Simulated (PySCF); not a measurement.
# Ge₂NH₇: electronic excitations at several levels of theory, part 2 of 2

PySCF 2.14.0. Atoms count from 0.

## (10) TDDFT and polarisability: PBE0/def2-SVP

The job: settings as JSON, then the geometry in Å.

```
{"job": {"kind": "uv", "xc": "PBE0", "basis": "def2-SVP"}, "charge": 0, "multiplicity": 1}
Ge    -1.629151    -0.423274    -0.401689
N      0.061648     0.274649    -0.271890
Ge     1.641457    -0.638324    -0.453042
H     -1.596439    -1.462419    -1.536215
H     -2.598205     0.727859    -0.733002
H     -2.105806    -1.115394     0.898080
H      0.127384     1.153244     0.233288
H      1.443087    -1.652265    -1.593456
H      2.056107    -1.400014     0.828924
H      2.743439     0.380126    -0.802555
```

Level: TDDFT PBE0/def2-SVP, vertical, gas phase, core orbitals frozen in the response.

Log:

```text
coarse grid: 37256 points
cycle   1  E = -4211.7481972222  dE = -1.252e+00  |g| = 6.119e-01  |ddm| = 2.977e+00
cycle   2  E = -4211.6742708119  dE =  7.393e-02  |g| = 8.438e-01  |ddm| = 1.059e+00
cycle   3  E = -4211.7990420693  dE = -1.248e-01  |g| = 1.268e-01  |ddm| = 7.549e-01
cycle   4  E = -4211.8025408864  dE = -3.499e-03  |g| = 1.466e-02  |ddm| = 1.192e-01
cycle   5  E = -4211.8025696385  dE = -2.875e-05  |g| = 2.669e-03  |ddm| = 1.448e-02
cycle   6  E = -4211.8025719910  dE = -2.353e-06  |g| = 4.106e-04  |ddm| = 3.859e-03
final grid: 74672 points
cycle   7  E = -4211.8025371965  dE = -4.131e-08  |g| = 2.884e-04  |ddm| = 1.089e-03
cycle   8  E = -4211.8025372036  dE = -7.160e-09  |g| = 2.726e-04  |ddm| = 6.223e-04
cycle   9  E = -4211.8025372222  dE = -1.856e-08  |g| = 7.259e-05  |ddm| = 3.084e-04
cycle  10  E = -4211.8025372234  dE = -1.249e-09  |g| = 9.425e-06  |ddm| = 6.954e-05
cycle  11  E = -4211.8025372235  dE = -2.365e-11  |g| = 1.510e-06  |ddm| = 7.125e-06
converged SCF energy = -4211.8025372235

Static polarisability (au): isotropic 62.233, principal 55.950 57.066 73.682

Singlet excitations
state   eV       nm        f      main configurations
  1   5.8213    213.0   0.00717   H->L 0.99
  2   6.9857    177.5   0.01214   H->L+1 0.97
  3   7.5363    164.5   0.03518   H->L+2 0.97
  4   7.7175    160.7   0.00087   H->L+4 0.61, H->L+5 0.32
  5   7.7255    160.5   0.04314   H->L+3 0.94
  6   8.1087    152.9   0.07377   H->L+5 0.59, H->L+4 0.35
  7   8.3029    149.3   0.05969   H-1->L 0.92
  8   8.4518    146.7   0.01554   H->L+8 0.47, H->L+6 0.46
  9   8.4765    146.3   0.02126   H-2->L 0.90
 10   8.5717    144.6   0.00364   H-3->L 0.70, H->L+8 0.18, H->L+6 0.09

Triplet excitations (Tamm-Dancoff, eV): 5.3081 6.7301 7.1839 7.2174
```

Wall time 20 s (1 thread of Arm Neoverse N1, shared host); peak memory 0.53 GiB.

Key values: HOMO -6.93 eV, LUMO 0.38 eV; lowest singlet 5.82 eV.

## (11) TDDFT and polarisability: PBE0/def2-TZVP

Settings changed since step 10:

```diff
@@ -1,2 +1,2 @@
-{"job": {"kind": "uv", "xc": "PBE0", "basis": "def2-SVP"}, "charge": 0, "multiplicity": 1}
+{"job": {"kind": "uv", "xc": "PBE0", "basis": "def2-TZVP"}, "charge": 0, "multiplicity": 1}
 Ge    -1.629151    -0.423274    -0.401689
```

With the program's defaults for keys left out, this is: TDDFT PBE0/def2-TZVP, vertical, gas phase, core orbitals frozen in the response.

Log:

```text
coarse grid: 37256 points
cycle   1  E = -4212.3052646994  dE = -1.205e+00  |g| = 9.636e-01  |ddm| = 2.296e+00
cycle   2  E = -4212.1991766217  dE =  1.061e-01  |g| = 1.257e+00  |ddm| = 9.759e-01
cycle   3  E = -4212.3857679953  dE = -1.866e-01  |g| = 1.821e-01  |ddm| = 6.862e-01
cycle   4  E = -4212.3926496514  dE = -6.882e-03  |g| = 2.025e-02  |ddm| = 1.191e-01
cycle   5  E = -4212.3927132767  dE = -6.363e-05  |g| = 4.425e-03  |ddm| = 1.495e-02
cycle   6  E = -4212.3927188224  dE = -5.546e-06  |g| = 7.372e-04  |ddm| = 4.444e-03
final grid: 74672 points
cycle   7  E = -4212.3926938094  dE = -7.386e-08  |g| = 6.477e-04  |ddm| = 1.673e-03
cycle   8  E = -4212.3926937788  dE =  3.055e-08  |g| = 7.891e-04  |ddm| = 1.076e-03
cycle   9  E = -4212.3926939193  dE = -1.405e-07  |g| = 1.750e-04  |ddm| = 5.993e-04
cycle  10  E = -4212.3926939263  dE = -7.023e-09  |g| = 2.086e-05  |ddm| = 1.156e-04
cycle  11  E = -4212.3926939264  dE = -5.184e-11  |g| = 2.422e-06  |ddm| = 9.956e-06
converged SCF energy = -4212.3926939264

Static polarisability (au): isotropic 69.078, principal 61.751 63.455 82.027

Singlet excitations
state   eV       nm        f      main configurations
  1   5.6346    220.0   0.00792   H->L 0.99
  2   6.7289    184.3   0.03229   H->L+1 0.92
  3   7.1897    172.4   0.03056   H->L+2 0.91
  4   7.3795    168.0   0.00132   H->L+3 0.86
  5   7.5366    164.5   0.02025   H->L+5 0.72, H->L+4 0.20
  6   7.7470    160.0   0.05544   H->L+4 0.69, H->L+5 0.17, H->L+3 0.12
  7   7.9258    156.4   0.01472   H->L+6 0.48, H->L+7 0.48
  8   8.0294    154.4   0.04419   H-1->L 0.94
  9   8.1345    152.4   0.01366   H->L+7 0.49, H->L+6 0.47
 10   8.2240    150.8   0.01357   H-2->L 0.90

Triplet excitations (Tamm-Dancoff, eV): 5.1628 6.4456 6.8157 6.9907
```

Run time: 37 s. Hardware: 1 thread of Arm Neoverse N1, shared host; peak memory 0.76 GiB.

In short: HOMO -7.03 eV, LUMO 0.06 eV; lowest singlet 5.63 eV.

## (12) Ultraviolet spectrum: PBE0/aug-cc-pVDZ

Settings changed since step 11:

```diff
@@ -1,2 +1,2 @@
-{"job": {"kind": "uv", "xc": "PBE0", "basis": "def2-TZVP"}, "charge": 0, "multiplicity": 1}
+{"job": {"kind": "uv", "xc": "PBE0", "basis": "aug-cc-pVDZ"}, "charge": 0, "multiplicity": 1}
 Ge    -1.629151    -0.423274    -0.401689
```

With the program's defaults for keys left out, this is: TDDFT PBE0/aug-cc-pVDZ, vertical, gas phase, core orbitals frozen in the response.

Log:

```text
coarse grid: 37256 points
cycle   1  E = -4212.2667048117  dE = -1.183e+00  |g| = 4.526e-01  |ddm| = 6.069e+00
cycle   2  E = -4212.1944622175  dE =  7.224e-02  |g| = 7.032e-01  |ddm| = 1.907e+00
cycle   3  E = -4212.3078795403  dE = -1.134e-01  |g| = 8.255e-02  |ddm| = 1.145e+00
cycle   4  E = -4212.3095487436  dE = -1.669e-03  |g| = 1.046e-02  |ddm| = 2.194e-01
cycle   5  E = -4212.3095739409  dE = -2.520e-05  |g| = 2.144e-03  |ddm| = 4.477e-02
cycle   6  E = -4212.3095754491  dE = -1.508e-06  |g| = 3.845e-04  |ddm| = 6.401e-03
final grid: 74672 points
cycle   7  E = -4212.3095420642  dE = -5.398e-08  |g| = 2.805e-04  |ddm| = 5.381e-03
cycle   8  E = -4212.3095420731  dE = -8.920e-09  |g| = 2.363e-04  |ddm| = 1.066e-03
cycle   9  E = -4212.3095420901  dE = -1.701e-08  |g| = 5.340e-05  |ddm| = 4.991e-04
cycle  10  E = -4212.3095420908  dE = -6.839e-10  |g| = 5.053e-06  |ddm| = 8.917e-05
converged SCF energy = -4212.3095420908

Static polarisability (au): isotropic 73.188, principal 65.711 67.574 86.280

Singlet excitations
state   eV       nm        f      main configurations
  1   5.2901    234.4   0.00713   H->L 0.97
  2   5.9211    209.4   0.04013   H->L+1 0.96
  3   6.3629    194.9   0.00257   H->L+2 0.97
  4   6.5158    190.3   0.00162   H->L+3 0.83, H->L+5 0.13
  5   6.7208    184.5   0.00778   H->L+4 0.65, H->L+5 0.24
  6   6.8620    180.7   0.01594   H->L+6 0.93
  7   6.8734    180.4   0.00759   H->L+5 0.59, H->L+4 0.32
  8   7.2349    171.4   0.01889   H->L+7 0.80, H->L+8 0.14
  9   7.2407    171.2   0.00795   H->L+8 0.70, H->L+7 0.16
 10   7.5475    164.3   0.11250   H->L+9 0.84, H->L+8 0.09

Triplet excitations (Tamm-Dancoff, eV): 4.9188 5.7177 6.2074 6.3274
```

Wall time 34 s (1 thread of Arm Neoverse N1, shared host); peak memory 0.72 GiB.

In short: HOMO -7.01 eV, LUMO -0.41 eV; lowest singlet 5.29 eV.

## (13) Comparing the runs: electronic excitations

Excitations and ground-state properties, with basis size and wall time:

```
                run  lowest singlet (eV)  brightest (eV)      f  gap (eV)  α (Å³)  μ (D)  functions  time
    B3LYP/def2-SVPD                 5.41            6.03  0.034      6.47   10.75   0.60        152  52 s
     PBE0/def2-SVPD                 5.56            6.30  0.036      6.93   10.64   0.60        152  51 s
BHandHLYP/def2-SVPD                 6.03            6.94  0.048      8.85   10.29   0.60        152  50 s
CAM-B3LYP/def2-SVPD                 5.74            6.60  0.043      9.09   10.56   0.59        152  61 s
  wB97X-D/def2-SVPD                 5.86            6.77  0.042     10.46   10.55   0.60        152  56 s
  LC-wPBE/def2-SVPD                 6.25            8.46  0.042     11.50   10.28   0.60        152  71 s
        PBE0/6-31G*                 5.58            8.18  0.069      7.05    8.50   0.67         92  16 s
      PBE0/def2-SVP                 5.82            8.11  0.074      7.30    9.22   0.67        113  20 s
     PBE0/def2-TZVP                 5.63            7.75  0.055      7.08   10.24   0.65        169  37 s
   PBE0/aug-cc-pVDZ                 5.29            7.55  0.113      6.60   10.85   0.58        158  34 s
```

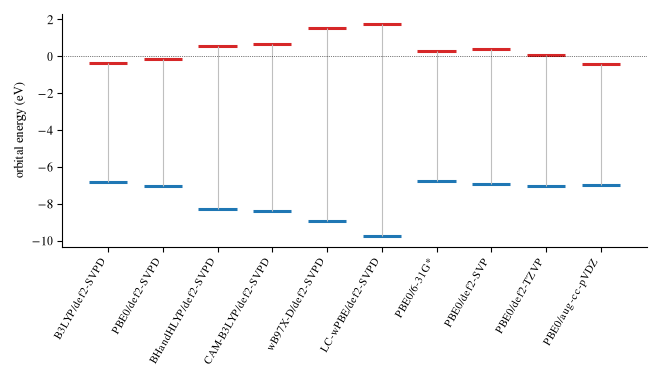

HOMO (blue) and LUMO (red) run by run.

## (14) Outcome

What follows sums up all 2 parts.

| quantity | value |
| --- | --- |
| point group | Cs |
| rotational constants (main isotopes) | 21.30, 1.17, 1.14 GHz |
| lowest singlet (B3LYP/def2-SVPD) | 5.41 eV (229 nm), f = 0.004 |
| brightest single state of those computed | state 2, 6.03 eV, f = 0.034 |
| lowest triplet | 5.04 eV |
| vertical ionisation energy (ΔSCF) | 8.99 eV |
| range of the lowest singlet | 5.29 to 6.25 eV |

Single values in the summary come from the first run of each kind that ended normally (B3LYP/def2-SVPD), which need not be the best level. Relaxing lowered the energy by 0.157 eV in 9 steps; the close pair that moved most is Ge0–H3, from 1.479 to 1.539 Å. No frequency check was run at this level, so the end point may be a saddle. The lowest singlet, at 5.41 eV, is HOMO→LUMO 0.99 and is weak; of the 10 states computed, the strongest absorption comes from state 2 at 6.03 eV. The lowest triplet lies 0.37 eV below the lowest singlet (triplets in Tamm-Dancoff, singlets in full TDDFT). The orbital energy would give 6.83 eV for ionisation, ΔSCF gives 8.99 eV. The lowest singlet runs from 5.29 eV (PBE0/aug-cc-pVDZ) to 6.25 eV (LC-wPBE/def2-SVPD), while the orbital gap spans 6.47 to 11.50 eV. The lowest state need not be the same one in every run. The runs solved for a few states only, so the brightest column depends on that window.
